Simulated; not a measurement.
# Geometry relaxation of GaP (part 1 of 2)

- system: GaP (Cmcm, 12 atoms in the cell)
- method: DFT PBEsol, scalar-relativistic, plane waves, PAW, no spin polarisation

Figures and captions count atoms from 1; the log counts them from 0 in places.

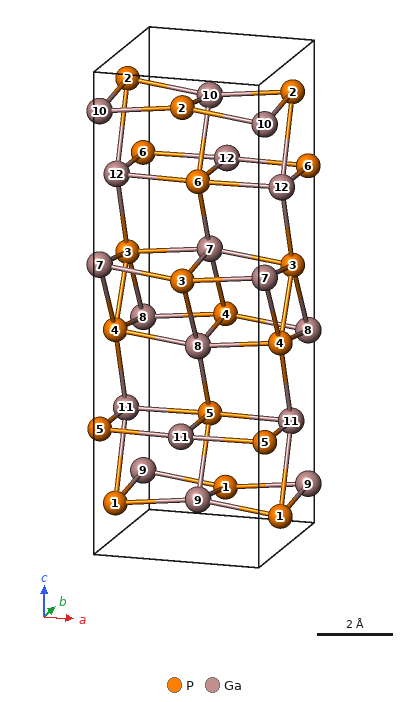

Figure 1. The starting structure (ball-and-stick view of the cell 2 times as large as that of the calculation, set on its symmetry axes, seen slightly off an axis; atoms are numbered from 1 in the order of the input).

Input file
```yaml
crystal:
  lattice:
    - [2.3105, -2.4635, 0.0]
    - [2.3105, 2.4635, 0.0]
    - [0.0, 0.0, 13.335]
  atoms:
    - { symbol: P, position: [0.611, 0.389, 0.0703] }
    - { symbol: P, position: [0.389, 0.611, 0.9297] }
    - { symbol: P, position: [0.389, 0.611, 0.5703] }
    - { symbol: P, position: [0.611, 0.389, 0.4297] }
    - { symbol: P, position: [0.8916, 0.1084, 0.25] }
    - { symbol: P, position: [0.1084, 0.8916, 0.75] }
    - { symbol: Ga, position: [0.8936, 0.1064, 0.5909] }
    - { symbol: Ga, position: [0.1064, 0.8936, 0.4091] }
    - { symbol: Ga, position: [0.1064, 0.8936, 0.0909] }
    - { symbol: Ga, position: [0.8936, 0.1064, 0.9091] }
    - { symbol: Ga, position: [0.4151, 0.5849, 0.25] }
    - { symbol: Ga, position: [0.5849, 0.4151, 0.75] }
basis:
  ecutwfc: 420
kpoints:
  mp_grid: { grid: [6, 6, 2] }
hamiltonian:
  xc: pbesol
scf:
  occupations: { method: gaussian, width: 0.1 }
output:
  forces: true
  stress: true
  eigenvalues: true
relax:
  adjacent_minimum: "off"
  f_tol: 0.05
  max_steps: 60
  cell: { stress_tol: 0.307, p_target: 30.7 }
```

Run as:
```bash
dft run input.yaml --threads 4 --pin off --max-ram 10240MiB --backend cpu --events-out ev --progress --plain --runs-dir out
```

What the program printed
```
Engine: dft, aarch64-unknown-linux-gnu
Pseudopotentials: kind: paw
Pseudopotential: P, paw, valence charge 5, recommended cutoff 420 eV (normal), P.paw
Pseudopotential: Ga, paw, valence charge 13, recommended cutoff 420 eV (normal), Ga.paw
Functional definition: PBEsol
  exchange = pbesol_x
  correlation = pbesol_c
Crystal: 12 atoms, lattice volume = 151.803 Å³
Basis set: ecut = 420 eV, 2967 PW (Γ), exchange–correlation on 48×48×180 points (8 copies of the dense FFT grid, shifted against one another)
Bands: 66, of which v1, the nominal top of the filled ones, is band 54 counted from 1 (53 counted from 0)
Symmetry: 8 space group operations
Space group: Cmcm (ITA 63), of the structure as read, at distance tolerance 5.3e-5 Å
k-points: 26 of 72
Non-local potential: P, projectors of the file, l = 0: 2, l = 1: 2, l = 2: 2
Non-local potential: Ga, projectors of the file, l = 0: 2, l = 1: 2, l = 2: 3, l = 3: 1
PAW form: soft (Blöchl's): semilocal exchange-correlation on the pseudo side does not see the compensation charge
PAW frozen core: P, regenerated for the run's functional, and the local potential with it (the file was generated under x = pbe(κ = 0.804, μ = 0.2195149727645171), c = pbe(β = 0.06672455060314922))
PAW frozen core: Ga, regenerated for the run's functional, and the local potential with it (the file was generated under x = pbe(κ = 0.804, μ = 0.2195149727645171), c = pbe(β = 0.06672455060314922))
PAW one-centre angular grid: P, 110 points (default); XC on 64 Gauss nodes
PAW one-centre angular grid: Ga, 590 points (default); XC on 64 Gauss nodes
Initial density: superposition of atomic densities (neutral atoms: chi_scale 0, normalization atom), corrected by the library's trained network
Initial wavefunctions: pseudopotential atomic-orbital guess
Functional: x = pbesol(κ = 0.804, μ = 0.12345679012345678), c = pbesol(β = 0.046)
SCF iter   1: F=—  HF=-26896.095103 eV  |F-HF|=—  |Δ(HF+E_count)|=         —  Δρ=5.98e-3  dr2=4.93e-2  ethr=1.77e-3  ⟨swp⟩=7.4  Hψ=7191  notcnv=0  defer=11
preconditioner: auto → Kerker (q_TF=auto, 2.578 Å⁻¹)  [metal: Δε(μ)=0.069 eV  Ē_g=14.567 eV  σ=0.100 eV  W_gap=0.34  n_scr=40 (ndim 8)  ℏωp=31.3 eV  f_vac=0.000  D(μ)=4.80/eV (n_scr^D=38)]
SCF iter   2: F=—  HF=-26896.083749 eV  |F-HF|=—  |Δ(HF+E_count)|=   1.14e-2  Δρ=3.16e-3  dr2=1.87e-2  ethr=4.56e-5  ⟨swp⟩=2.4  Hψ=3451  notcnv=0  defer=16
SCF iter   3: F=—  HF=-26896.078943 eV  |F-HF|=—  |Δ(HF+E_count)|=   4.81e-3  Δρ=1.30e-3  dr2=1.88e-3  ethr=1.73e-5  ⟨swp⟩=2.4  Hψ=2894  notcnv=0  defer=16
SCF iter   4: F=—  HF=-26896.077367 eV  |F-HF|=—  |Δ(HF+E_count)|=   1.58e-3  Δρ=3.16e-4  dr2=1.35e-4  ethr=1.74e-6  ⟨swp⟩=2.0  Hψ=2989  notcnv=0  defer=16
SCF iter   5: F=—  HF=-26896.077347 eV  |F-HF|=—  |Δ(HF+E_count)|=   2.02e-5  Δρ=8.48e-5  dr2=1.57e-5  ethr=1.25e-7  ⟨swp⟩=2.0  Hψ=2090  notcnv=0  defer=16
SCF iter   6: F=—  HF=-26896.077363 eV  |F-HF|=—  |Δ(HF+E_count)|=   1.62e-5  Δρ=2.10e-5  dr2=8.42e-7  ethr=1.45e-8  ⟨swp⟩=2.0  Hψ=2148  notcnv=0  defer=16
SCF iter   7: F=—  HF=-26896.077363 eV  |F-HF|=—  |Δ(HF+E_count)|=   1.04e-8  Δρ=1.23e-5  dr2=2.38e-7  ethr=9.26e-11  ⟨swp⟩=9.8  Hψ=7941  notcnv=0
SCF iter   8: F=-26896.077363 eV  HF=-26896.077363 eV  |F-HF|=2.21e-8  |Δ(HF+E_count)|=   2.17e-7  Δρ=3.70e-6  dr2=2.71e-8  ethr=9.26e-11  ⟨swp⟩=4.7  Hψ=6464  notcnv=0
SCF 1 converged in 8 iterations: F = -26896.077363 eV  dr2 = 2.71e-8
  greatest PAW one-centre occupation: 0.995 electrons in one spin orbital (limit 2), on the Ga atom at site 11 (counted from 0), in its partial waves of l = 2
relax step   1: F+E_penalty+E_count = -26896.07736312 eV  Δ(F+E_penalty+E_count) = +0.000e0 eV  max|allowed force component| = 3.900e-1 eV/Å  Δτ_max = 0.0000 Å  P = +38.022 GPa  Ω = 151.803 Å³  (8 SCF iters, dr2 threshold 1.00e-7 eV, accepted)
Crystal: 12 atoms, lattice volume = 156.202 Å³
Basis set: ecut = 420 eV, 3059 PW (Γ), exchange–correlation on 48×48×180 points (8 copies of the dense FFT grid, shifted against one another)
Initial density: handed on by an earlier stage of this run
Initial wavefunctions: those handed on with the density
iter 1 solved again at ethr=6.68e-6 eV; its pass at ethr=3.10e-3 eV (dr2=7.21e-3 eV) is discarded
SCF iter   1: F=—  HF=-26897.042030 eV  |F-HF|=—  |Δ(HF+E_count)|=         —  Δρ=2.11e-3  dr2=7.41e-3  ethr=6.68e-6  ⟨swp⟩=1.8  Hψ=8262  notcnv=0
preconditioner: auto → Kerker (q_TF=auto, 2.566 Å⁻¹)  [metal: Δε(μ)=0.026 eV  Ē_g=14.463 eV  σ=0.100 eV  W_gap=0.15  n_scr=40 (ndim 8)  ℏωp=30.9 eV  f_vac=0.000  D(μ)=5.27/eV (n_scr^D=38)]
SCF iter   2: F=—  HF=-26897.040467 eV  |F-HF|=—  |Δ(HF+E_count)|=   1.56e-3  Δρ=1.18e-3  dr2=2.27e-3  ethr=6.68e-6  ⟨swp⟩=1.8  Hψ=2253  notcnv=0
SCF iter   3: F=—  HF=-26897.039954 eV  |F-HF|=—  |Δ(HF+E_count)|=   5.13e-4  Δρ=4.04e-4  dr2=1.79e-4  ethr=2.10e-6  ⟨swp⟩=2.0  Hψ=3118  notcnv=0
SCF iter   4: F=—  HF=-26897.039767 eV  |F-HF|=—  |Δ(HF+E_count)|=   1.87e-4  Δρ=1.05e-4  dr2=9.97e-6  ethr=1.66e-7  ⟨swp⟩=2.0  Hψ=3128  notcnv=0
SCF iter   5: F=-26897.039771 eV  HF=-26897.039772 eV  |F-HF|=9.29e-7  |Δ(HF+E_count)|=   4.35e-6  Δρ=3.50e-5  dr2=1.07e-6  ethr=1.11e-9  ⟨swp⟩=7.3  Hψ=7746  notcnv=0
SCF 2 converged in 5 iterations: F = -26897.039771 eV  dr2 = 1.07e-6
relax step   2: F+E_penalty+E_count = -26897.03977066 eV  Δ(F+E_penalty+E_count) = -9.624e-1 eV  max|allowed force component| = 1.633e-1 eV/Å  Δτ_max = 0.0074 Å  P = +31.356 GPa  Ω = 156.202 Å³  energy of the carried Pulay correction = -2.091e-3 eV  (5 SCF iters, dr2 threshold 1.20e-6 eV, accepted)
Crystal: 12 atoms, lattice volume = 156.793 Å³
Basis set: ecut = 420 eV, 3055 PW (Γ), exchange–correlation on 48×48×180 points (8 copies of the dense FFT grid, shifted against one another)
iter 1 solved again at ethr=8.13e-7 eV; its pass at ethr=3.10e-3 eV (dr2=8.78e-4 eV) is discarded
SCF iter   1: F=—  HF=-26897.162177 eV  |F-HF|=—  |Δ(HF+E_count)|=         —  Δρ=8.00e-4  dr2=1.00e-3  ethr=8.13e-7  ⟨swp⟩=2.4  Hψ=7514  notcnv=0
preconditioner: auto → Kerker (q_TF=auto, 2.564 Å⁻¹)  [metal: Δε(μ)=0.061 eV  Ē_g=14.423 eV  σ=0.100 eV  W_gap=0.31  n_scr=40 (ndim 8)  ℏωp=30.8 eV  f_vac=0.000  D(μ)=4.45/eV (n_scr^D=28)]
SCF iter   2: F=—  HF=-26897.161973 eV  |F-HF|=—  |Δ(HF+E_count)|=   2.04e-4  Δρ=4.79e-4  dr2=3.66e-4  ethr=8.13e-7  ⟨swp⟩=1.0  Hψ=1717  notcnv=0
SCF iter   3: F=—  HF=-26897.161860 eV  |F-HF|=—  |Δ(HF+E_count)|=   1.12e-4  Δρ=8.25e-5  dr2=9.06e-6  ethr=3.39e-7  ⟨swp⟩=2.3  Hψ=2579  notcnv=0
SCF iter   4: F=—  HF=-26897.161854 eV  |F-HF|=—  |Δ(HF+E_count)|=   5.97e-6  Δρ=3.75e-5  dr2=2.36e-6  ethr=1.11e-9  ⟨swp⟩=8.0  Hψ=8979  notcnv=0
SCF iter   5: F=-26897.161854 eV  HF=-26897.161854 eV  |F-HF|=1.21e-7  |Δ(HF+E_count)|=   5.11e-7  Δρ=1.00e-5  dr2=2.23e-7  ethr=1.11e-9  ⟨swp⟩=4.4  Hψ=6330  notcnv=0
SCF 3 converged in 5 iterations: F = -26897.161854 eV  dr2 = 2.23e-7
relax step   3: F+E_penalty+E_count = -26897.16185383 eV  Δ(F+E_penalty+E_count) = -1.221e-1 eV  max|allowed force component| = 4.442e-2 eV/Å  Δτ_max = 0.0049 Å  P = +30.549 GPa  Ω = 156.793 Å³  energy of the carried Pulay correction = -2.368e-3 eV  (5 SCF iters, dr2 threshold 1.20e-6 eV, accepted)
Crystal: 12 atoms, lattice volume = 156.834 Å³
Basis set: ecut = 420 eV, 3079 PW (Γ), exchange–correlation on 48×48×180 points (8 copies of the dense FFT grid, shifted against one another)
iter 1 solved again at ethr=1.63e-6 eV; its pass at ethr=3.10e-3 eV (dr2=1.76e-3 eV) is discarded
SCF iter   1: F=—  HF=-26897.171800 eV  |F-HF|=—  |Δ(HF+E_count)|=         —  Δρ=1.36e-3  dr2=1.95e-3  ethr=1.63e-6  ⟨swp⟩=2.4  Hψ=7699  notcnv=0
preconditioner: auto → Kerker (q_TF=auto, 2.564 Å⁻¹)  [metal: Δε(μ)=0.041 eV  Ē_g=14.414 eV  σ=0.100 eV  W_gap=0.23  n_scr=40 (ndim 8)  ℏωp=30.8 eV  f_vac=0.000  D(μ)=3.51/eV (n_scr^D=20)]
SCF iter   2: F=—  HF=-26897.171475 eV  |F-HF|=—  |Δ(HF+E_count)|=   3.25e-4  Δρ=7.84e-4  dr2=7.52e-4  ethr=1.63e-6  ⟨swp⟩=1.0  Hψ=1716  notcnv=0
SCF iter   3: F=—  HF=-26897.171311 eV  |F-HF|=—  |Δ(HF+E_count)|=   1.64e-4  Δρ=1.37e-4  dr2=3.39e-5  ethr=6.97e-7  ⟨swp⟩=3.0  Hψ=3264  notcnv=0
SCF iter   4: F=—  HF=-26897.171299 eV  |F-HF|=—  |Δ(HF+E_count)|=   1.25e-5  Δρ=5.99e-5  dr2=6.43e-6  ethr=3.14e-8  ⟨swp⟩=2.0  Hψ=3099  notcnv=0
SCF iter   5: F=—  HF=-26897.171296 eV  |F-HF|=—  |Δ(HF+E_count)|=   2.19e-6  Δρ=2.05e-5  dr2=1.37e-6  ethr=5.95e-9  ⟨swp⟩=2.0  Hψ=2539  notcnv=0
SCF iter   6: F=-26897.171296 eV  HF=-26897.171296 eV  |F-HF|=4.13e-8  |Δ(HF+E_count)|=   2.85e-7  Δρ=3.76e-6  dr2=5.24e-8  ethr=1.11e-9  ⟨swp⟩=5.8  Hψ=7016  notcnv=0
SCF 4 converged in 6 iterations: F = -26897.171296 eV  dr2 = 5.24e-8
relax step   4: F+E_penalty+E_count = -26897.17129603 eV  Δ(F+E_penalty+E_count) = -9.442e-3 eV  max|allowed force component| = 3.807e-2 eV/Å  Δτ_max = 0.0140 Å  P = +30.707 GPa  Ω = 156.834 Å³  energy of the carried Pulay correction = -2.387e-3 eV  (6 SCF iters, dr2 threshold 1.20e-6 eV, accepted)
Crystal: 12 atoms, lattice volume = 156.745 Å³
iter 1 solved again at ethr=2.68e-7 eV; its pass at ethr=3.10e-3 eV (dr2=2.89e-4 eV) is discarded
SCF iter   1: F=—  HF=-26897.155680 eV  |F-HF|=—  |Δ(HF+E_count)|=         —  Δρ=5.34e-4  dr2=3.20e-4  ethr=2.68e-7  ⟨swp⟩=2.9  Hψ=7536  notcnv=0
preconditioner: auto → Kerker (q_TF=auto, 2.564 Å⁻¹)  [metal: Δε(μ)=0.042 eV  Ē_g=14.417 eV  σ=0.100 eV  W_gap=0.23  n_scr=40 (ndim 8)  ℏωp=30.8 eV  f_vac=0.000  D(μ)=3.82/eV (n_scr^D=28)]
SCF iter   2: F=—  HF=-26897.155635 eV  |F-HF|=—  |Δ(HF+E_count)|=   4.50e-5  Δρ=3.11e-4  dr2=1.15e-4  ethr=2.68e-7  ⟨swp⟩=1.0  Hψ=1716  notcnv=0
SCF iter   3: F=—  HF=-26897.155607 eV  |F-HF|=—  |Δ(HF+E_count)|=   2.73e-5  Δρ=4.02e-5  dr2=1.79e-6  ethr=1.07e-7  ⟨swp⟩=2.0  Hψ=2204  notcnv=0
SCF iter   4: F=—  HF=-26897.155607 eV  |F-HF|=—  |Δ(HF+E_count)|=  6.48e-10  Δρ=2.24e-5  dr2=4.60e-7  ethr=6.88e-10  ⟨swp⟩=7.0  Hψ=7810  notcnv=0
SCF iter   5: F=-26897.155607 eV  HF=-26897.155607 eV  |F-HF|=3.08e-9  |Δ(HF+E_count)|=   5.99e-7  Δρ=5.02e-6  dr2=2.70e-8  ethr=4.26e-10  ⟨swp⟩=4.9  Hψ=6865  notcnv=0
SCF 5 converged in 5 iterations: F = -26897.155607 eV  dr2 = 2.70e-8
relax step   5: F+E_penalty+E_count = -26897.15560679 eV  Δ(F+E_penalty+E_count) = +1.569e-2 eV  max|allowed force component| = 1.225e-2 eV/Å  Δτ_max = 0.0083 Å  P = +30.698 GPa  Ω = 156.745 Å³  energy of the carried Pulay correction = -2.345e-3 eV  (5 SCF iters, dr2 threshold 7.43e-7 eV, accepted)
Basis set: ecut = 420 eV, 3059 PW (Γ), exchange–correlation on 48×48×192 points (8 copies of the dense FFT grid, shifted against one another)
Initial wavefunctions: pseudopotential atomic-orbital guess (no wavefunctions were taken with the density)
iter 1 solved again at ethr=1.85e-7 eV; its pass at ethr=3.10e-3 eV (dr2=1.99e-4 eV) is discarded
SCF iter   1: F=—  HF=-26897.157886 eV  |F-HF|=—  |Δ(HF+E_count)|=         —  Δρ=5.74e-4  dr2=1.15e-5  ethr=1.85e-7  ⟨swp⟩=3.0  Hψ=11678  notcnv=0
SCF iter   2: F=—  HF=-26897.158120 eV  |F-HF|=—  |Δ(HF+E_count)|=   2.33e-4  Δρ=2.93e-4  dr2=3.67e-6  ethr=1.06e-8  ⟨swp⟩=2.0  Hψ=2605  notcnv=0
SCF iter   3: F=—  HF=-26897.158201 eV  |F-HF|=—  |Δ(HF+E_count)|=   8.10e-5  Δρ=3.18e-5  dr2=7.30e-8  ethr=3.39e-9  ⟨swp⟩=2.0  Hψ=2495  notcnv=0
SCF iter   4: F=—  HF=-26897.158201 eV  |F-HF|=—  |Δ(HF+E_count)|=   5.45e-7  Δρ=5.62e-6  dr2=1.10e-8  ethr=6.76e-11  ⟨swp⟩=2.0  Hψ=3128  notcnv=0
SCF iter   5: F=-26897.158201 eV  HF=-26897.158201 eV  |F-HF|=4.07e-10  |Δ(HF+E_count)|=   2.25e-8  Δρ=8.07e-7  dr2=3.29e-10  ethr=4.19e-12  ⟨swp⟩=5.5  Hψ=6699  notcnv=0
SCF 6 converged in 5 iterations: F = -26897.158201 eV  dr2 = 3.29e-10
relax step   6: F+E_penalty+E_count = -26897.15820131 eV  Δ(F+E_penalty+E_count) = -2.595e-3 eV  max|allowed force component| = 1.216e-2 eV/Å  Δτ_max = 0.0000 Å  P = +30.710 GPa  Ω = 156.745 Å³  stress off target by 2.01e-1 GPa  SCF on the basis re-selected at this cell (its energy is not comparable with the rows above)  (5 SCF iters)
```

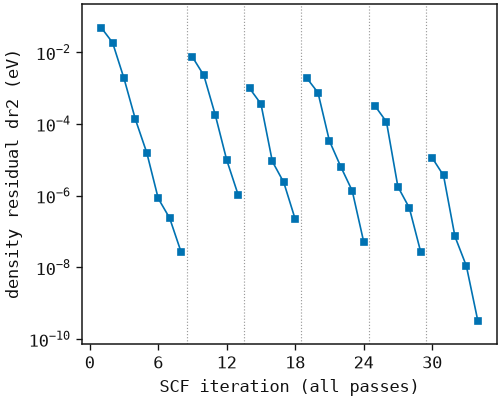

Figure 2. Convergence of the self-consistent field: density residual dr2 against the SCF iteration. The dotted lines part the SCF passes of the relaxation: geometry steps, rejected trials and re-solves on a re-selected basis. The 6 passes take 5 to 8 iterations each, 34 in all.

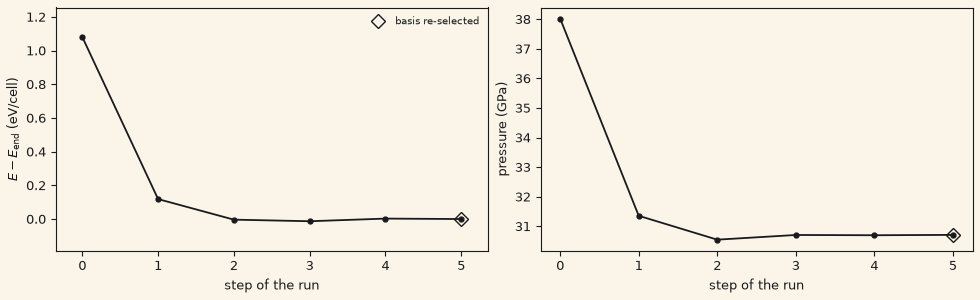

Figure 3. Progress of the relaxation, step by step (the first geometry is step 0 here and step 1 in the log).

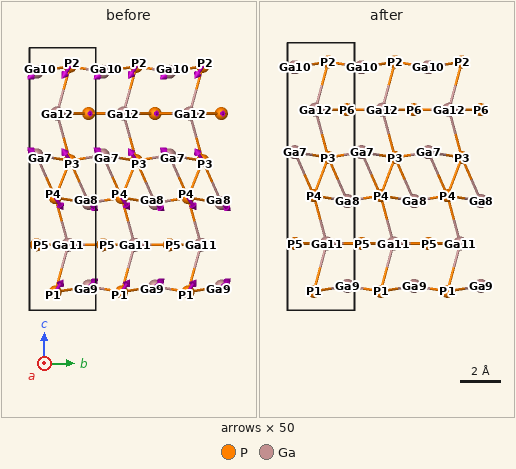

Figure 4. Before (left) and after (right) the relaxation, at one scale (ball-and-stick view of the cell of the calculation, repeated 1 × 3 × 1, along the a axis). The pink arrows give the displacements (without the part carried along by the change of the cell), magnified 50 times. Over 4 geometry steps the energy falls by 1.078 eV per cell of the calculation. With the target pressure of 30.7 GPa, the enthalpy E + pV changes by −0.131 eV per cell of the calculation. Largest force component: 0.39 eV/Å at the start, 0.012 eV/Å at the end. The pressure goes from 38.02 to 30.71 GPa. The largest moves relative to the cell, 0.018 Å, are those of P1, P2, P3 and P4. By element the largest moves are P 0.018 Å, Ga 0.016 Å. The volume changes by +3.3 %, with a = b 3.377 → 3.398 Å (+0.6 %), c 13.335 → 13.595 Å (+1.9 %), γ 93.7° → 92.9°. Among the contacts that change: P1–Ga10 2.561 → 2.628 Å, P1–P2 2.171 → 2.212 Å, P1–Ga9 2.327 → 2.356 Å, P5–Ga11 2.313 → 2.343 Å. The space group stays Cmcm (No. 63). A last SCF at the same geometry on a re-selected plane-wave basis shifts the energy by −2.6 meV per cell of the calculation. (Atoms are counted from 1 in the order of the input.)

Time and hardware: the PBEsol cell relaxation behind this (12 atoms in its input) took 23 s of wall time on 4 threads of Arm Neoverse V2, with a peak memory of 0.7 GiB. The host was shared with other jobs. The program was a development build.
